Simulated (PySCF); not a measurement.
Consider C2H7NSi (SMILES C/N=C/[SiH3]).

```xyz
11

C    -2.0333   -0.0827    0.0896
N    -0.6704    0.0680    0.4881
C     0.2646   -0.0577   -0.3429
Si    2.0612    0.1454    0.1982
H    -2.5616    0.8414    0.3298
H    -2.4764   -0.8804    0.6879
H    -2.1584   -0.3115   -0.9795
H     0.0500   -0.2885   -1.4032
H     2.1190    0.4365    1.6244
H     2.7656   -1.1001   -0.1237
H     2.6450    1.2323   -0.5949
```

Geometry: GFN2-xTB.

These are results of PBE0/pcSseg-1, SCF density, gas phase, non-relativistic in PySCF, not measurements.

Question: Predict the electron density and electron localisation function between the atoms.

Answer: C–N (1.26 Å): the density is about 2.8 e/Å³ at the midpoint; the ELF peaks at about 0.90 between the atoms (a multiple bond).
C–Si (1.89 Å): ρ at the midpoint is about 0.95 e/Å³; the ELF peaks at about 1 between the atoms (a shared electron pair).
C–H (1.10 Å): ρ is about 1.9 e/Å³ halfway; the ELF climbs to about 1 towards the hydrogen, as it does in any bond to H: a covalent bond by its length.
C–N (1.43 Å): ρ is about 2 e/Å³ halfway; the ELF peaks at about 0.95 between the atoms, as expected for localised, covalent bonding.

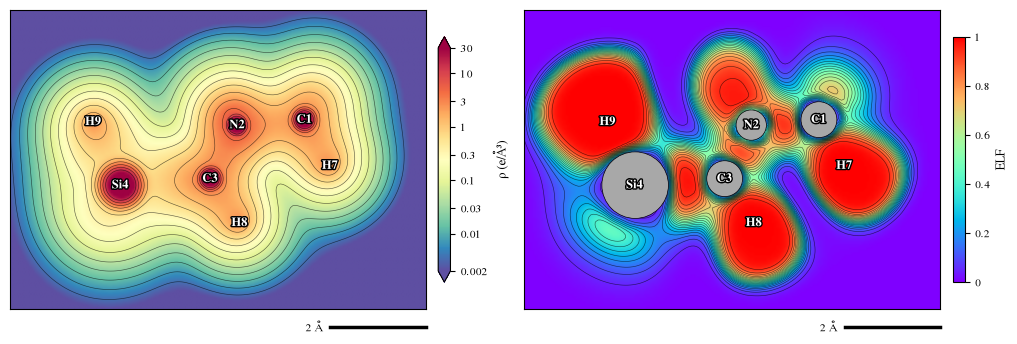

Computed electron density and electron localisation function on the plane of atoms N2, C1 and H7, in this order. Grey discs cover the atomic cores in the ELF map. 

Timing: the PBE0/pcSseg-1 NMR shielding run behind this (11 atoms in its input) took 9.8 s of wall time on one thread of Intel Xeon Platinum 8488C, with a peak memory of 0.51 GiB. The host was shared with other jobs.
